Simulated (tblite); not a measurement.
**A workflow on C3H6NSe+ (SMILES C[N+]#C[Se]C)**

Wanted: energy and forces (GFN1-xTB), then energy and forces, then energy and gradient of C3H6NSe+. The setting varied is the starting guess. The job is set up through an ASE script.

Program for the calculation: tblite 0.8.0.

4 further runs of the same task are left out: 1 that didn't finish, 3 set aside as unsound or not needed.

**1. The molecule**

The species is C3H6NSe+ (11 atoms), meant as a singlet with charge +1. SMILES: `C[N+]#C[Se]C`. The shape comes from GFN2-xTB, which is rough for such elements, and wasn't checked as a minimum.

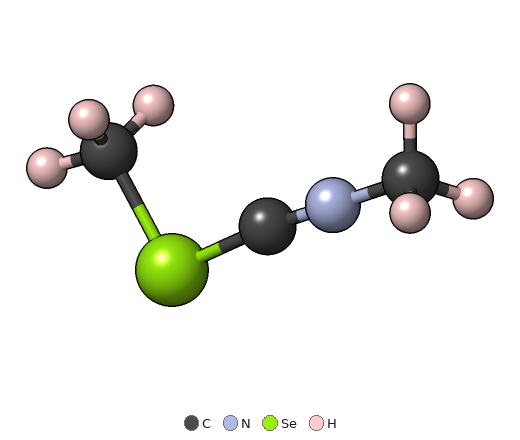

The structure, seen from a chosen angle (carbon dark grey, nitrogen light blue, selenium green, hydrogen pink).

**2. Energy and gradient at GFN1-xTB (ALPB acetonitrile) (run 1)**

The input, calc.py:

```python
# GFN1-xTB energy and gradient with ASE
import json
import numpy as np
from ase import Atoms
from tblite.ase import TBLite
from ase.units import kJ, mol as mol_
from ase.units import Debye

atoms = Atoms(
    symbols=["C", "N", "C", "Se", "C", "H", "H", "H", "H", "H", "H"],
    positions=[
        [-0.547790, -0.471640, 2.399930],
        [-0.191950, -0.608440, 1.076870],
        [0.123530, -0.713010, -0.038660],
        [0.613230, -1.043060, -1.705780],
        [0.493760, 0.794680, -2.388620],
        [0.278830, -0.789250, 3.039850],
        [-0.773520, 0.577790, 2.601950],
        [-1.435870, -1.073630, 2.606450],
        [-0.528120, 1.153470, -2.305370],
        [0.780290, 0.738730, -3.435650],
        [1.187610, 1.434360, -1.850970],
    ],
)
start = atoms.get_positions()

atoms.calc = TBLite(
    method="GFN1-xTB",
    charge=1,
    guess="sad",
    solvation=("alpb", "acetonitrile"),
)
print(f"E: {atoms.get_potential_energy() / (kJ / mol_):.6f} kJ/mol")
print(f"Dipole: {np.linalg.norm(atoms.get_dipole_moment()) / Debye:.4f} D")
print("Charges:", np.round(atoms.get_charges(), 4))
print("Forces (eV/angstrom):")
for a, F in zip(atoms, atoms.get_forces()):
    print(f"{a.symbol:<2} {F[0]:11.6f} {F[1]:11.6f} {F[2]:11.6f}")
json.dump(dict(energy=atoms.get_potential_energy(), forces=atoms.get_forces().tolist(), dipole=atoms.get_dipole_moment().tolist(), charges=atoms.get_charges().tolist(),
               symbols=atoms.get_chemical_symbols(), start=start.tolist(), final=atoms.positions.tolist()), open("results.json", "w"))
```

Run with:

```
$ python calc.py
```

The log of the run:

```text
------------------------------------------------------------
  cycle        total energy    energy error   density error
------------------------------------------------------------
      1     -15.60624064331  -1.5823112E+01   5.3820748E-01
      2     -15.66747719428  -6.1236551E-02   3.1238701E-01
      3     -15.66637398617   1.1032081E-03   1.7300683E-01
      4     -15.68611343338  -1.9739447E-02   9.9530723E-03
      5     -15.68636061475  -2.4718136E-04   3.4974144E-03
      6     -15.68638670873  -2.6093984E-05   1.0362910E-03
      7     -15.68638743346  -7.2472335E-07   3.6238874E-04
      8     -15.68638747508  -4.1629118E-08   4.2098529E-05
      9     -15.68638747613  -1.0450094E-09   1.6068900E-05
------------------------------------------------------------

 total:                                   0.014 sec
E: -41184.604652 kJ/mol
Dipole: 1.6568 D
Charges: [ 0.0726 -0.0696  0.2602  0.1975 -0.0441  0.1132  0.119   0.1131  0.0754
  0.0872  0.0754]
Forces (eV/angstrom):
C    -0.304213    0.130909    1.064062
N     0.413121   -0.119988   -1.454640
C    -0.282332    0.031516    1.007480
Se    0.151411   -0.035656   -0.554577
C     0.004122    0.050566   -0.055677
H    -0.007366   -0.013870   -0.025434
H     0.008044    0.007495   -0.032569
H     0.022115   -0.009219   -0.011195
H     0.122883    0.029747    0.022081
H    -0.011848   -0.062201    0.080907
H    -0.115937   -0.009299   -0.040438
```

It took 0.41 s on 1 thread of Intel Xeon at 2.50GHz (Skylake/Cascade Lake), shared host.

**3. Energy and forces at GFN1-xTB (ALPB acetonitrile) (run 2)**

The input, script.py:

```python
import json
import numpy as np
from ase import Atoms
from tblite.ase import TBLite
from ase.units import kJ, mol as mol_
from ase.units import Debye

mol = Atoms(
    symbols=["C", "N", "C", "Se", "C", "H", "H", "H", "H", "H", "H"],
    positions=[
        [-0.547790, -0.471640, 2.399930],
        [-0.191950, -0.608440, 1.076870],
        [0.123530, -0.713010, -0.038660],
        [0.613230, -1.043060, -1.705780],
        [0.493760, 0.794680, -2.388620],
        [0.278830, -0.789250, 3.039850],
        [-0.773520, 0.577790, 2.601950],
        [-1.435870, -1.073630, 2.606450],
        [-0.528120, 1.153470, -2.305370],
        [0.780290, 0.738730, -3.435650],
        [1.187610, 1.434360, -1.850970],
    ],
)
start = mol.get_positions()

mol.calc = TBLite(
    method="GFN1-xTB",
    charge=1,
    multiplicity=1,
    guess="eeq",
    solvation=("alpb", "acetonitrile"),
)
print(f"Energy: {mol.get_potential_energy() / (kJ / mol_):.6f} kJ/mol")
print(f"Dipole: {np.linalg.norm(mol.get_dipole_moment()) / Debye:.4f} D")
print("Charges:", np.round(mol.get_charges(), 4))
print("Forces (eV/angstrom):")
for a, F in zip(mol, mol.get_forces()):
    print(f"{a.symbol:<2} {F[0]:11.6f} {F[1]:11.6f} {F[2]:11.6f}")
json.dump(dict(energy=mol.get_potential_energy(), forces=mol.get_forces().tolist(), dipole=mol.get_dipole_moment().tolist(), charges=mol.get_charges().tolist(),
               symbols=mol.get_chemical_symbols(), start=start.tolist(), final=mol.positions.tolist()), open("results.json", "w"))
```

Run with:

```
$ python script.py
```

The log of the run:

```text
------------------------------------------------------------
  cycle        total energy    energy error   density error
------------------------------------------------------------
      1     -15.61545347980  -1.5832325E+01   5.1091189E-01
      2     -15.66842066688  -5.2967187E-02   3.1855754E-01
      3     -15.65109815973   1.7322507E-02   1.4553525E-01
      4     -15.68607922560  -3.4981066E-02   1.7015120E-02
      5     -15.68635362712  -2.7440152E-04   6.3691229E-03
      6     -15.68637843620  -2.4809078E-05   2.0891820E-03
      7     -15.68638746041  -9.0242096E-06   3.4027159E-04
      8     -15.68638738543   7.4976246E-08   1.9788824E-04
      9     -15.68638747529  -8.9861945E-08   2.0005624E-05
     10     -15.68638747626  -9.6694386E-10   6.1775849E-06
------------------------------------------------------------

 total:                                   0.015 sec
Energy: -41184.604652 kJ/mol
Dipole: 1.6568 D
Charges: [ 0.0726 -0.0695  0.2602  0.1975 -0.0441  0.1132  0.119   0.1131  0.0754
  0.0872  0.0754]
Forces (eV/angstrom):
C    -0.304197    0.130904    1.064003
N     0.413136   -0.119993   -1.454686
C    -0.282380    0.031538    1.007647
Se    0.151430   -0.035671   -0.554641
C     0.004121    0.050566   -0.055676
H    -0.007364   -0.013871   -0.025432
H     0.008043    0.007499   -0.032568
H     0.022112   -0.009221   -0.011194
H     0.122887    0.029747    0.022079
H    -0.011849   -0.062197    0.080910
H    -0.115940   -0.009300   -0.040442
```

Run time: 0.43 s. Hardware: 1 thread of Intel Xeon at 2.50GHz (Skylake/Cascade Lake), shared host.

**4. Energy and forces at GFN1-xTB (ALPB acetonitrile) (run 3)**

The input, calc.py:

```python
import json
import numpy as np
from ase import Atoms
from tblite.ase import TBLite
from ase.units import Debye

molecule = Atoms(
    symbols=["C", "N", "C", "Se", "C", "H", "H", "H", "H", "H", "H"],
    positions=[
        [-0.547790, -0.471640, 2.399930],
        [-0.191950, -0.608440, 1.076870],
        [0.123530, -0.713010, -0.038660],
        [0.613230, -1.043060, -1.705780],
        [0.493760, 0.794680, -2.388620],
        [0.278830, -0.789250, 3.039850],
        [-0.773520, 0.577790, 2.601950],
        [-1.435870, -1.073630, 2.606450],
        [-0.528120, 1.153470, -2.305370],
        [0.780290, 0.738730, -3.435650],
        [1.187610, 1.434360, -1.850970],
    ],
)
start = molecule.get_positions()

molecule.calc = TBLite(
    method="GFN1-xTB",
    charge=1,
    guess="eeqbc",
    solvation=("alpb", "acetonitrile"),
)
print(f"E: {molecule.get_potential_energy():.6f} eV")
print(f"Dipole: {np.linalg.norm(molecule.get_dipole_moment()) / Debye:.4f} D")
print("Charges:", np.round(molecule.get_charges(), 4))
print("Forces (eV/angstrom):")
for a, F in zip(molecule, molecule.get_forces()):
    print(f"{a.symbol:<2} {F[0]:11.6f} {F[1]:11.6f} {F[2]:11.6f}")
json.dump(dict(energy=molecule.get_potential_energy(), forces=molecule.get_forces().tolist(), dipole=molecule.get_dipole_moment().tolist(), charges=molecule.get_charges().tolist(),
               symbols=molecule.get_chemical_symbols(), start=start.tolist(), final=molecule.positions.tolist()), open("results.json", "w"))
```

Run with:

```
$ python calc.py
```

The log of the run:

```text
------------------------------------------------------------
  cycle        total energy    energy error   density error
------------------------------------------------------------
      1     -15.60972540939  -1.5826597E+01   5.1063629E-01
      2     -15.65837520763  -4.8649798E-02   3.3404106E-01
      3     -15.65390021972   4.4749879E-03   1.7153765E-01
      4     -15.68635257328  -3.2452354E-02   4.6578881E-03
      5     -15.68637978049  -2.7207216E-05   2.0601969E-03
      6     -15.68638706461  -7.2841212E-06   1.0140210E-03
      7     -15.68638744901  -3.8439404E-07   2.5505295E-04
      8     -15.68638746341  -1.4407002E-08   8.1209737E-05
      9     -15.68638747626  -1.2840454E-08   1.7829870E-05
------------------------------------------------------------

 total:                                   0.014 sec
E: -426.848345 eV
Dipole: 1.6569 D
Charges: [ 0.0726 -0.0695  0.2602  0.1975 -0.0441  0.1132  0.119   0.1131  0.0754
  0.0872  0.0754]
Forces (eV/angstrom):
C    -0.304197    0.130900    1.064005
N     0.413105   -0.119981   -1.454577
C    -0.282349    0.031536    1.007534
Se    0.151427   -0.035656   -0.554637
C     0.004124    0.050535   -0.055666
H    -0.007362   -0.013871   -0.025436
H     0.008045    0.007498   -0.032574
H     0.022113   -0.009220   -0.011198
H     0.122883    0.029751    0.022081
H    -0.011849   -0.062196    0.080908
H    -0.115939   -0.009295   -0.040439
```

It took 0.41 s on 1 thread of Intel Xeon at 2.50GHz (Skylake/Cascade Lake), shared host.

**5. Outcome**

```
                                 quantity         value
            run 1, GFN1-xTB: total energy  -15.68639 Eh
run 1, GFN1-xTB: largest force on an atom    1.517 eV/Å
```

What this shows: The largest force (run 1, GFN1-xTB) is 1.52 eV/Å: the shape isn't a stationary point for this species at this level. The largest force (run 3, GFN1-xTB) is 1.52 eV/Å: the shape isn't a stationary point for this species at this level. The largest force (run 2, GFN1-xTB) is 1.52 eV/Å: the shape isn't a stationary point for this species at this level.
